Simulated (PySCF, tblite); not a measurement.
**C5H15BN2: geometry, infrared bands and NMR shifts**

What infrared bands and NMR shifts should C5H15BN2 (`CC[B@H-]([NH3+])NC1CC1`) show?

Computed with tblite 0.8.0 and PySCF 2.14.0, with density-fitted response routines of our own, on a single molecule in the gas phase. Atoms are numbered from 0 throughout.

### 1 The starting structure

23 atoms, charge 0, multiplicity 1; geometry from: force field or distance geometry start.

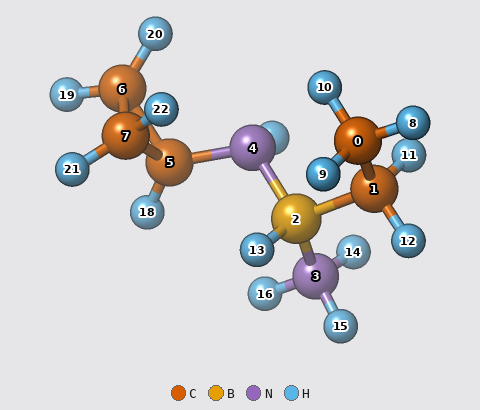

The starting geometry (carbon orange, boron amber, nitrogen purple, hydrogen blue), atoms numbered.

### 2 Optimising the geometry with GFN2-xTB

Job settings and geometry (Å):

```
{"job": {"kind": "relax", "xc": "GFN2-xTB", "basis": "xTB"}, "charge": 0, "multiplicity": 1}
C      1.778900     1.840900     0.361900
C      2.035900     0.423200    -0.123600
B      0.796600    -0.562900     0.175400
N      1.178100    -2.012300    -0.143100
N     -0.414300    -0.124200    -0.697900
C     -1.679300    -0.494900    -0.068900
C     -2.846800     0.330900    -0.574300
C     -2.259500     0.604100     0.811400
H      2.664900     2.472900     0.160200
H      1.566900     1.856900     1.460300
H      0.897600     2.276300    -0.177000
H      2.252200     0.428200    -1.202200
H      2.931500     0.028100     0.423700
H      0.513300    -0.473900     1.330200
H      1.504500    -2.099400    -1.120900
H      1.942400    -2.318600     0.522000
H      0.356700    -2.642900     0.014800
H     -0.366100    -0.626000    -1.623800
H     -1.890000    -1.556300     0.176900
H     -3.818400    -0.199800    -0.544200
H     -2.605900     1.112700    -1.320600
H     -2.886500     0.225300     1.649000
H     -1.657400     1.538800     0.886900
```

Launch:

```console
> OMP_NUM_THREADS=1 python probes_run.py task.json out
```

The driver reads the jobs from task.json and runs them one after another.

Output:

```text
step      E/eV     max force
  0    -690.41785    2.714
  1    -690.81642    1.379
  2    -690.99101    0.549
  3    -691.03988    0.384
  4    -691.06763    0.369
  5    -691.09176    0.464
  6    -691.11709    0.410
  7    -691.13270    0.272
  8    -691.14284    0.243
  9    -691.15176    0.214
 10    -691.16276    0.267
 11    -691.17414    0.243
 12    -691.18443    0.218
 13    -691.19470    0.286
 14    -691.20652    0.288
 15    -691.21902    0.324
 16    -691.22927    0.281
 17    -691.23721    0.204
 18    -691.24352    0.215
 19    -691.24505    0.769
 20    -691.25252    0.239
 21    -691.25658    0.208
 22    -691.26286    0.190
 23    -691.26640    0.164
 24    -691.27135    0.142
 25    -691.27552    0.121
 26    -691.27907    0.119
 27    -691.28164    0.325
 28    -691.28387    0.122
 29    -691.28636    0.098
 30    -691.29038    0.107
 31    -691.29221    0.098
 32    -691.29411    0.066
 33    -691.29504    0.059
 34    -691.29600    0.067
 35    -691.29712    0.081
 36    -691.29830    0.080
 37    -691.29926    0.070
 38    -691.30014    0.060
 39    -691.30109    0.060
 40    -691.30213    0.068
 41    -691.30310    0.072
 42    -691.30387    0.059
 43    -691.30453    0.061
 44    -691.30518    0.051
 45    -691.30583    0.061
 46    -691.30637    0.058
 47    -691.30674    0.037
 48    -691.30701    0.039
 49    -691.30726    0.043
 50    -691.30751    0.044
 51    -691.30773    0.042
 52    -691.30793    0.030
 53    -691.30813    0.034
 54    -691.30835    0.034
 55    -691.30857    0.039
 56    -691.30877    0.033
 57    -691.30898    0.029
 58    -691.30920    0.038
 59    -691.30944    0.044
 60    -691.30969    0.042
 61    -691.30996    0.042
 62    -691.31029    0.041
 63    -691.31068    0.044
 64    -691.31106    0.042
 65    -691.31140    0.040
 66    -691.31168    0.045
 67    -691.31195    0.036
 68    -691.31220    0.037
 69    -691.31243    0.045
 70    -691.31265    0.039
 71    -691.31288    0.045
 72    -691.31311    0.043
 73    -691.31329    0.026
 74    -691.31344    0.023
 75    -691.31357    0.032
 76    -691.31377    0.040
 77    -691.31404    0.035
 78    -691.31431    0.033
 79    -691.31455    0.031
 80    -691.31476    0.035
 81    -691.31502    0.044
 82    -691.31535    0.040
 83    -691.31567    0.041
 84    -691.31595    0.047
 85    -691.31625    0.047
 86    -691.31668    0.055
 87    -691.31722    0.055
 88    -691.31771    0.084
 89    -691.31815    0.045
 90    -691.31849    0.043
 91    -691.31881    0.039
 92    -691.31929    0.043
 93    -691.31980    0.053
 94    -691.32026    0.053
 95    -691.32067    0.048
 96    -691.32114    0.047
 97    -691.32169    0.046
 98    -691.32219    0.060
 99    -691.32254    0.043
100    -691.32282    0.049
101    -691.32330    0.048
102    -691.32408    0.047
103    -691.32508    0.072
104    -691.32607    0.088
105    -691.32694    0.088
106    -691.32781    0.078
107    -691.32879    0.057
108    -691.32968    0.049
109    -691.32983    0.060
110    -691.33052    0.063
111    -691.33075    0.043
112    -691.33122    0.050
113    -691.33163    0.063
114    -691.33230    0.099
115    -691.33290    0.087
116    -691.33367    0.079
117    -691.33437    0.061
118    -691.33511    0.064
119    -691.33602    0.088
120    -691.33672    0.081
121    -691.33751    0.062
122    -691.33826    0.060
123    -691.33921    0.086
124    -691.34025    0.101
125    -691.34166    0.078
126    -691.34283    0.063
127    -691.34414    0.093
128    -691.34444    0.133
129    -691.34591    0.076
130    -691.34683    0.073
131    -691.34888    0.063
132    -691.35061    0.104
133    -691.35210    0.095
134    -691.35361    0.084
135    -691.35464    0.064
136    -691.35533    0.087
137    -691.35607    0.091
138    -691.35661    0.046
139    -691.35695    0.046
140    -691.35720    0.039
141    -691.35757    0.034
142    -691.35788    0.034
143    -691.35810    0.031
144    -691.35833    0.032
145    -691.35862    0.036
146    -691.35899    0.039
147    -691.35942    0.044
148    -691.35990    0.046
149    -691.36040    0.057
150    -691.36099    0.047
151    -691.36168    0.068
152    -691.36263    0.048
153    -691.36347    0.053
154    -691.36430    0.058
155    -691.36504    0.055
156    -691.36566    0.096
157    -691.36650    0.076
158    -691.36741    0.073
159    -691.36845    0.073
160    -691.36947    0.066
161    -691.37090    0.074
162    -691.37228    0.089
163    -691.37354    0.111
164    -691.37490    0.137
165    -691.37677    0.085
166    -691.37873    0.058
167    -691.37980    0.089
168    -691.38102    0.082
169    -691.38217    0.057
170    -691.38343    0.065
171    -691.38406    0.072
172    -691.38505    0.095
173    -691.38610    0.085
174    -691.38782    0.073
175    -691.38855    0.071
176    -691.39029    0.079
177    -691.39141    0.053
178    -691.39187    0.081
179    -691.39254    0.060
180    -691.39299    0.054
181    -691.39349    0.047
182    -691.39415    0.043
183    -691.39460    0.047
184    -691.39517    0.045
185    -691.39577    0.048
186    -691.39636    0.060
187    -691.39687    0.060
188    -691.39738    0.052
189    -691.39794    0.045
190    -691.39841    0.036
191    -691.39883    0.039
192    -691.39923    0.033
193    -691.39968    0.042
194    -691.40015    0.046
195    -691.40057    0.043
196    -691.40090    0.035
197    -691.40121    0.034
198    -691.40152    0.052
199    -691.40184    0.064
200    -691.40210    0.055
201    -691.40230    0.039
202    -691.40244    0.026
203    -691.40257    0.024
204    -691.40266    0.021
205    -691.40273    0.020
206    -691.40279    0.021
207    -691.40286    0.016
208    -691.40293    0.019
209    -691.40298    0.019
210    -691.40303    0.013
211    -691.40308    0.016
212    -691.40312    0.014
213    -691.40315    0.009
```

Wall time 5.1 s (1 thread of Intel Xeon at 2.50GHz, shared host); peak memory 0.18 GiB.

Relaxation path: (not every step is listed)

| step | energy from step 0 (eV) | largest force (eV/Å) |
| --- | --- | --- |
| 0 | 0.0000 | 2.7143 |
| 1 | -0.3986 | 1.3789 |
| 2 | -0.5732 | 0.5490 |
| 3 | -0.6220 | 0.3843 |
| 4 | -0.6498 | 0.3691 |
| 5 | -0.6739 | 0.4638 |
| 6 | -0.6992 | 0.4095 |
| 7 | -0.7148 | 0.2716 |
| 8 | -0.7250 | 0.2431 |
| 28 | -0.8660 | 0.1216 |
| 48 | -0.8892 | 0.0395 |
| 68 | -0.8943 | 0.0373 |
| 88 | -0.8999 | 0.0836 |
| 108 | -0.9118 | 0.0491 |
| 128 | -0.9266 | 0.1330 |
| 148 | -0.9420 | 0.0464 |
| 168 | -0.9632 | 0.0817 |
| 188 | -0.9795 | 0.0520 |
| 208 | -0.9851 | 0.0188 |
| 209 | -0.9851 | 0.0190 |
| 210 | -0.9852 | 0.0127 |
| 211 | -0.9852 | 0.0157 |
| 212 | -0.9853 | 0.0138 |
| 213 | -0.9853 | 0.0093 |

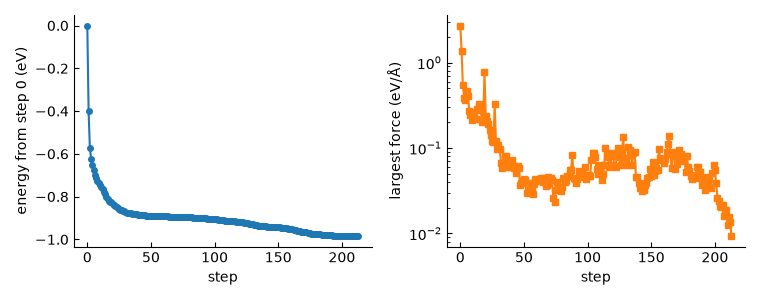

Energy and force, step by step.

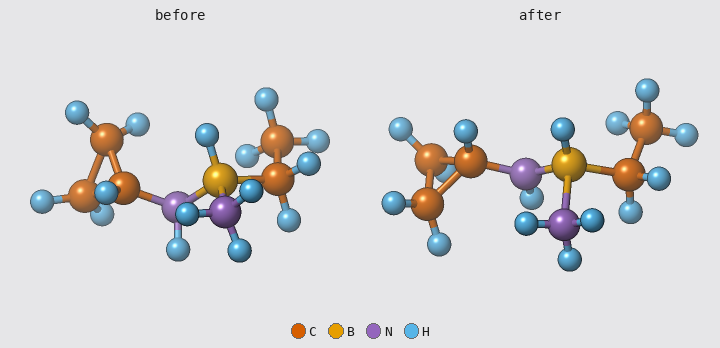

Before and after, at one scale.

Distances of close pairs at the start and the end, largest changes first:

| bond | before (Å) | after (Å) | change (Å) |
| --- | --- | --- | --- |
| B2–N3 | 1.532 | 1.943 | +0.411 |
| B2–N4 | 1.556 | 1.427 | -0.129 |
| N3–H15 | 1.058 | 1.010 | -0.048 |
| N4–H17 | 1.054 | 1.008 | -0.046 |
| N4–C5 | 1.461 | 1.416 | -0.045 |
| N3–H16 | 1.048 | 1.010 | -0.037 |
| C7–H22 | 1.114 | 1.080 | -0.034 |
| C7–H21 | 1.113 | 1.079 | -0.034 |

The end geometry stands in the next job.

### 3 Harmonic vibrations with GFN2-xTB

Job settings and geometry (Å):

```
{"job": {"kind": "ir", "xc": "GFN2-xTB", "basis": "xTB"}, "charge": 0, "multiplicity": 1}
C      2.373137     1.729846     0.679563
C      2.141395     0.426581    -0.088129
B      0.811430    -0.327455     0.424654
N      0.945196    -1.994785    -0.564744
N     -0.419122     0.237820    -0.026262
C     -1.717250    -0.112699     0.417213
C     -2.782534    -0.570032    -0.549496
C     -2.897997     0.767302     0.135719
H      3.258668     2.254890     0.320284
H      2.503383     1.522833     1.739320
H      1.514205     2.388410     0.570998
H      2.073925     0.669979    -1.152998
H      3.030448    -0.198370     0.030783
H      0.805794    -0.790905     1.512340
H      0.990070    -1.780147    -1.551089
H      1.774213    -2.490609    -0.269407
H      0.112982    -2.528536    -0.356224
H     -0.433769     0.817506    -0.851372
H     -1.687152    -0.609486     1.379618
H     -3.461074    -1.356515    -0.254885
H     -2.547886    -0.570194    -1.604249
H     -3.652822     0.889183     0.897290
H     -2.739992     1.652369    -0.463002
```

Output:

```text
mode    cm-1     km/mol
  1      34.1      1.74
  2      67.4      3.02
  3      74.5      1.06
  4      91.5      0.19
  5     128.8     98.66
  6     144.5      2.04
  7     163.5     33.03
  8     224.3      6.20
  9     232.3      1.99
 10     367.7     17.85
 11     393.1      5.04
 12     410.7     13.60
 13     415.1     22.24
 14     495.9     72.28
 15     512.2     34.31
 16     551.0    176.02
 17     750.4      4.37
 18     801.6      1.05
 19     836.8      0.52
 20     870.3      4.06
 21     876.2     11.53
 22     927.9      7.13
 23     955.3    111.59
 24     991.3     13.62
 25    1000.1      7.87
 26    1046.3      1.02
 27    1048.5      6.74
 28    1058.0      3.49
 29    1073.4     22.87
 30    1076.6    202.06
 31    1088.7     56.18
 32    1099.0      3.24
 33    1155.9     11.90
 34    1158.9     10.57
 35    1244.9      0.90
 36    1252.3     84.77
 37    1276.3    106.39
 38    1307.3      4.54
 39    1315.0     15.13
 40    1409.5      1.11
 41    1434.6    210.98
 42    1437.7      7.59
 43    1485.4     75.66
 44    1509.8      0.43
 45    1511.4     34.97
 46    1514.6     27.98
 47    1517.3     15.56
 48    1521.2      6.64
 49    2511.2    208.06
 50    2935.2    101.90
 51    2959.1     72.98
 52    2989.5    100.89
 53    3025.8     65.26
 54    3033.2     35.20
 55    3036.9     32.96
 56    3075.0     35.67
 57    3078.3      7.17
 58    3083.5     36.54
 59    3101.8     92.35
 60    3445.6      5.80
 61    3448.4     13.13
 62    3497.2      3.74
 63    3500.8      3.78
```

It took 2.7 s on 1 thread of Intel Xeon at 2.50GHz, shared host; peak memory 0.19 GiB.

Which atoms move in the most intense modes:

| cm⁻¹ | km/mol | atoms |
| --- | --- | --- |
| 551 | 176.0 | H17 32 %, N4 23 %, B2 14 %, H15 13 % |
| 955 | 111.6 | H13 69 %, B2 11 % |
| 1077 | 202.1 | H16 20 %, H14 19 %, H15 18 % |
| 1276 | 106.4 | H12 28 %, B2 15 %, H17 11 % |
| 1435 | 211.0 | H17 21 %, N4 21 %, C5 15 %, H19 11 % |
| 2511 | 208.1 | H13 92 % |
| 2935 | 101.9 | H11 75 %, H12 16 % |
| 2990 | 100.9 | H8 89 % |

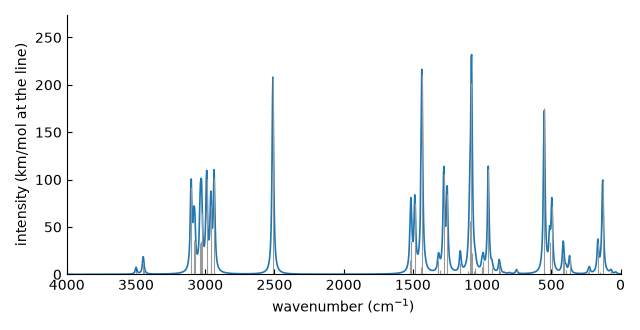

The infrared spectrum from these modes, unscaled. Lines are broadened to a width of 14 cm⁻¹ (Lorentzian).

(Part 1 of 2 ends here.)
